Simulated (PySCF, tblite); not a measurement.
**C₇H₁₀OSSi: geometry, infrared bands and NMR shifts**

Wanted: the infrared bands and NMR shifts of C₇H₁₀OSSi (`C/C=C\[SiH2]C#CC(=S)OC`), by calculation.

Programs: tblite 0.8.0 and PySCF 2.14.0, with density-fitted response routines of our own. Each step states its level of theory. These are calculated values for one molecule in the gas phase, unless marked as measured. Atoms count from 0, in the outputs and in this text.

## Step 1: The molecule as given

20 atoms, charge 0, multiplicity 1; geometry from: force field or distance geometry start.

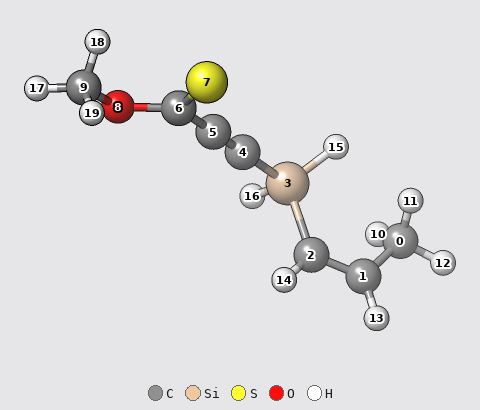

As it starts; carbon grey, silicon light orange, sulfur yellow, oxygen red, hydrogen white, atoms numbered; sticks join atoms by distance.

## Step 2: Optimising the geometry with GFN2-xTB

Job settings and geometry (Å):

```
{"job": {"kind": "relax", "xc": "GFN2-xTB", "basis": "xTB"}, "charge": 0, "multiplicity": 1}
C     -4.182900     0.379800    -0.841300
C     -3.458200    -0.909400    -0.868800
C     -2.245100    -0.942100    -0.285500
Si    -1.501900     0.566400     0.497200
C      0.301400     0.462300     0.241700
C      1.501400     0.381400     0.044900
C      2.920800     0.271500    -0.193900
S      3.592200     0.561200    -1.663400
O      3.799200    -0.102400     0.853100
C      5.171100    -0.299600     0.609900
H     -4.344700     0.669100     0.210200
H     -3.608800     1.122800    -1.400800
H     -5.169800     0.291400    -1.380000
H     -3.872400    -1.806200    -1.322700
H     -1.709800    -1.866200    -0.293200
H     -2.016400     1.763100    -0.110700
H     -1.824600     0.444200     1.946200
H      5.750300    -0.589500     1.507400
H      5.568700     0.678600     0.202300
H      5.324600    -1.065800    -0.165300
```

On the command line:

```sh
OMP_NUM_THREADS=1 python probes_run.py task.json out
```

The driver reads the jobs from task.json and runs them one after another.

**Question.** This job is followed by: GFN2-xTB harmonic vibrations, gas phase; GIAO PBE0/pcSseg-1 NMR shielding, non-relativistic, gas phase. What will the session give for the following? strongest single infrared mode (GFN2-xTB); zero-point energy (GFN2-xTB); 13C shifts against TMS (PBE0/pcSseg-1); 1H shifts against TMS (PBE0/pcSseg-1, means over atoms taken as alike); 29Si shifts against TMS (PBE0/pcSseg-1); 33S shifts against CS2 (PBE0/pcSseg-1); 17O shifts against H2O (PBE0/pcSseg-1); surface potential, least and greatest.

As calculated:

```
                                                              quantity                                              value
                             strongest single infrared mode (GFN2-xTB)                              1261 cm⁻¹, 422 km/mol
                                          zero-point energy (GFN2-xTB)                                      89.7 kcal/mol
                                13C shifts against TMS (PBE0/pcSseg-1)  205.4, 157.5, 125.6, 109.0, 107.4, 59.4, 24.7 ppm
1H shifts against TMS (PBE0/pcSseg-1, means over atoms taken as alike)                   6.91, 5.81, 4.93, 4.29, 1.92 ppm
                               29Si shifts against TMS (PBE0/pcSseg-1)                                          -80.5 ppm
                                33S shifts against CS2 (PBE0/pcSseg-1)                                            585 ppm
                                17O shifts against H2O (PBE0/pcSseg-1)                                          273.0 ppm
                                 surface potential, least and greatest                                 -1.21 V and 1.05 V
```

Over 137 steps the energy fell by 0.681 eV; of the close pairs, C6–O8 changed most, 1.417 to 1.328 Å. All 54 modes are real, so the xTB geometry is a minimum. The strongest single mode, at 1261 cm⁻¹, moves mainly C6. Unscaled tight-binding wavenumbers are off by several per cent, some by more. Its intensities can rank the bands wrongly. The most deshielded carbon is C6 (thiocarbonyl carbon), at 205.4 ppm: low-lying n→π* states of the double bond to the heteroatom give a large paramagnetic term (-284 ppm). At PBE0/pcSseg-1: The widest tensor belongs to S7: span 1396 ppm, with a paramagnetic part of -1141 ppm. By nearest atom (PBE0/pcSseg-1), the HOMO sits on S7 77 %; C4 7 % and the LUMO on S7 28 %; C6 28 %.

Wall-clock times with 20 atoms in the input: PBE0/pcSseg-1 NMR shielding in PySCF, 83 s, on one thread of Arm Neoverse V1. The hosts were shared with other jobs.
